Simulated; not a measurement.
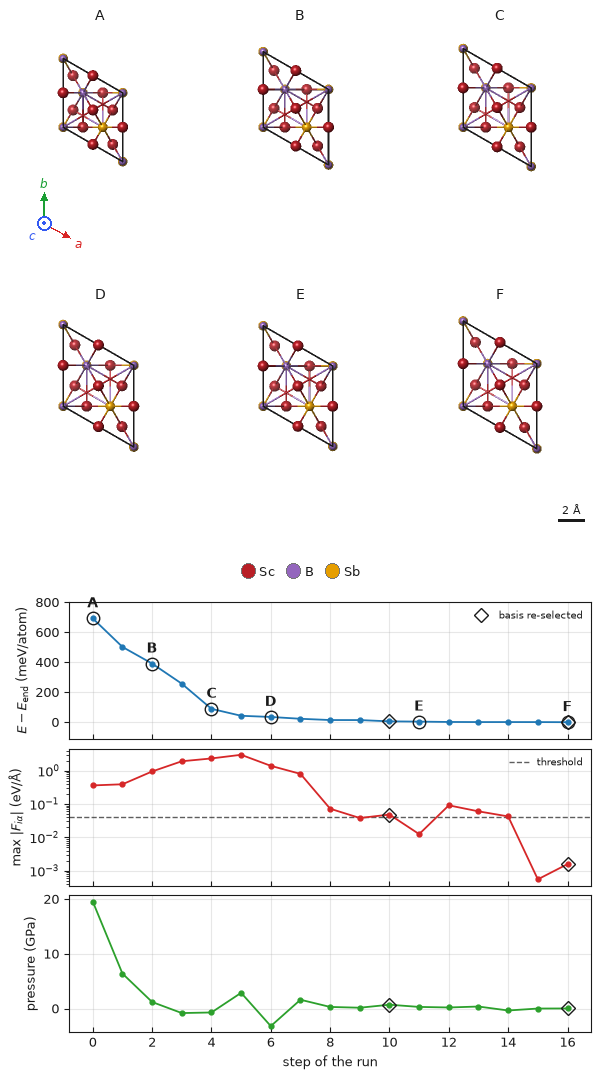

Frames of a relaxation of a crystal of Sc$_{3}$B$_{2}$Sb (a generated structure, set up in R-3m) (coarse preliminary run), marked on the history of the run. The picture is a ball-and-stick view of the conventional cell (3 times the calculation's cell), seen along the c axis. Lengths and directions refer to the drawn axes.

Method: DFT PBE, scalar-relativistic, plane waves, PAW.

Input file:
```yaml
crystal:
  lattice:
    - [2.70979034, 1.56449818, 3.98398678]
    - [-2.70979034, 1.56449818, 3.98398678]
    - [0.0, -3.12899636, 3.98398678]
  atoms:
    - { symbol: Sc, position: [0.5, 0.5, 0.0] }
    - { symbol: Sc, position: [0.0, 0.5, 0.5] }
    - { symbol: Sc, position: [0.5, 0.0, 0.5] }
    - { symbol: B, position: [0.87205046, 0.87205046, 0.87205046] }
    - { symbol: B, position: [0.12794954, 0.12794954, 0.12794954] }
    - { symbol: Sb, position: [0.5, 0.5, 0.5] }
basis:
  ecutwfc: 420
kpoints:
  mp_grid: { grid: [6, 6, 6] }
hamiltonian:
  xc: pbe
scf:
  occupations: { method: gaussian, width: 0.1 }
  lower_state_search: "off"
output:
  forces: true
  stress: true
  eigenvalues: true
relax:
  adjacent_minimum: "off"
  f_tol: 0.04
  max_steps: 70
  cell: { stress_tol: 0.4 }
```

Launched with:
```bash
dft run input.yaml --threads 1 --pin off --max-ram 2560MiB --backend cpu --events-out ev --progress --plain --runs-dir out
```

Question: What happens along the run?

Answer: The energy falls by 692 meV per atom in 14 accepted moves (16 points after the start). Largest force component: 0.36 eV/Å at the start, 0.0016 eV/Å at the end. Pressure: 19.54 GPa at the start and 0.02 GPa at the end. At 2 points the geometry stayed and the basis and grid were re-selected for the new cell (energy shift of 8.5 meV per atom at most each time). The largest moves relative to the cell, 0.52 Å, are those of B4 and B5. B5 goes along −c. Sb and Sc stay in place. The drawn cell changes as follows: a = b 5.420 → 6.715 Å (+23.9 %), c 11.952 → 10.409 Å (−12.9 %); the volume changes by +33.7 %. Among the contacts that change: B4–B5 3.058 → 1.629 Å, Sc1–Sc2 2.710 → 3.358 Å, Sc1–B4 2.911 → 3.287 Å, Sc1–B4 (another image) 3.112 → 3.455 Å. New near contacts form, among them: B4–B5 (3.06 → 1.63 Å). Among the angles between lasting bonds that change: Sc1–Sb6–Sc2 115.3° → 99.6°, Sc1–Sb6–Sc2 64.7° → 80.4°. The space group stays R-3m (No. 166). Energy changes below include the shifts from bases selected anew. From step 0 to 2: B atoms move most (0.17 Å), volume +22.6 %, energy −302 meV per atom. From step 2 to 4: B atoms move most (0.38 Å), volume +3.6 %, energy −302 meV per atom. From step 4 to 6: B atoms move most (0.07 Å), volume +5.8 %, energy −54.2 meV per atom. From step 6 to 11: B atoms move most (0.06 Å), volume −2.4 %, energy −31.1 meV per atom. From step 11 to 16: B atoms move most (0.08 Å), volume +2.0 %, energy −3.7 meV per atom.

Timing: the PBE cell relaxation behind this (6 atoms in its input) took 4.4 min (wall time) on one thread of Intel Xeon at 2.5 GHz (Skylake/Cascade Lake), with a peak memory of 0.49 GiB. The host was shared, and the program was a development build.
